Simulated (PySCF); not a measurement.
## Run report: MoH5 (charge +1), frequency calculation

- system: MoH5, charge +1
- method: RKS-based PBE0, Mo def2-TZVP with ECP28, H def2-TZVP; non-relativistic Hamiltonian with a scalar-relativistic core potential; density fitting (PySCF 2.14.0)

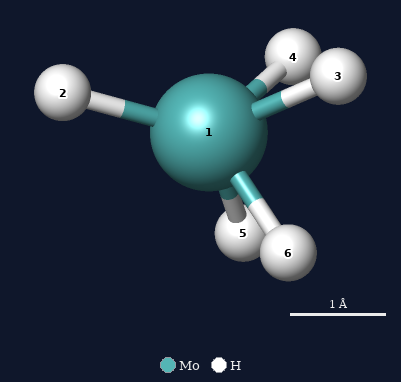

Fig. 1: The input geometry (ball-and-stick view, seen at a tilt; atoms are numbered from 1 in the order of the input). Sticks mark near contacts. Bond lengths as drawn: H–Mo 1.65 Å.

The input
```python
from pyscf import gto, scf, dft
mol = gto.M(atom='''
Mo     0.000000    -0.000000     0.020104
H      0.000000    -0.000000     1.674638
H      1.366929     0.000000    -0.906909
H     -0.000000     1.366929    -0.906909
H     -1.366929     0.000000    -0.906909
H     -0.000000    -1.366929    -0.906909''',
    basis={'Mo': 'def2-TZVP', 'H': 'def2-TZVP'},
    ecp={'Mo': 'def2-TZVP'},
    charge=1, spin=0)
mf = dft.RKS(mol, xc='PBE0')
mf.grids.atom_grid = (75, 302)
aux = {'Mo': 'def2-universal-JKFIT', 'H': 'def2-universal-JKFIT'}
mf = mf.density_fit(auxbasis=aux)
mf.conv_tol = 1e-09
mf.diis_space = 10
mf.max_cycle = 60
mf.verbose = 4
mf.kernel()
```

The script is an equivalent of the set-up of the self-consistent field. The run itself was carried out by a driver, which started from the orbitals of the step before it where there was one and computed the further properties.

Hardware: 2 threads of Arm Neoverse V1, 24 GiB of memory available, shared host.

Launched with:
```bash
OMP_NUM_THREADS=2 python axn.py task.json out
```

What the program printed
```
init E= -70.720683648091
  HOMO = -0.5943103723478  LUMO = -0.405028241014223  gap/eV = 5.15063
cycle= 1 E= -70.7206836480911  delta_E= -4.26e-14  |g|= 7.49e-07  |ddm|= 9.88e-07
  HOMO = -0.59431048783887  LUMO = -0.405028250097294  gap/eV = 5.15063
Extra cycle  E= -70.7206836480915  delta_E= -3.98e-13  |g|= 1.04e-06  |ddm|= 1.26e-06
converged SCF energy = -70.7206836480915
```

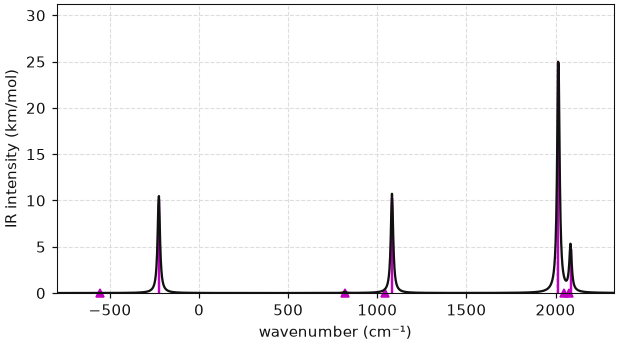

Fig. 2: Harmonic infrared spectrum, unscaled: sticks (degenerate modes added up, dark ones marked on the axis) with a Lorentzian envelope of 16 cm⁻¹ full width, scaled to the tallest stick; imaginary modes are drawn at negative wavenumbers. 12 modes from 556i to 2084 cm⁻¹, 3 imaginary beyond 8i (556i, 226i, 226i cm⁻¹): not a minimum. The strongest line is at 2016 cm⁻¹ (25 km/mol). All modes, in cm⁻¹ (km/mol): 556i (0.0), 226i (5.1), 226i (5.1), 817 (0.1), 1042 (0.0), 1082 (5.2), 1082 (5.2), 2016 (25), 2045 (0.0), 2074 (0.0), 2074 (0.0), 2084 (4.8).

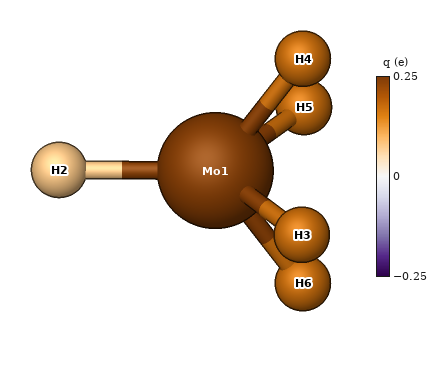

Fig. 3: Mulliken charges, as the colour of each atom (ball-and-stick view, seen at an oblique angle; atoms are numbered from 1 in the order of the input). By element: Mo +0.24 and H +0.08 to +0.17 e.

Results in brief

```csv
quantity,value
outcome,converged
total energy,−70.720684 hartree
HOMO,−16.17 eV
LUMO,−11.02 eV
zero-point energy,0.032618 hartree
"wavenumbers, lowest and highest",556i and 2084 cm⁻¹
wall time,31 s (CPU time 50 s)
peak memory,1.1 GiB
```
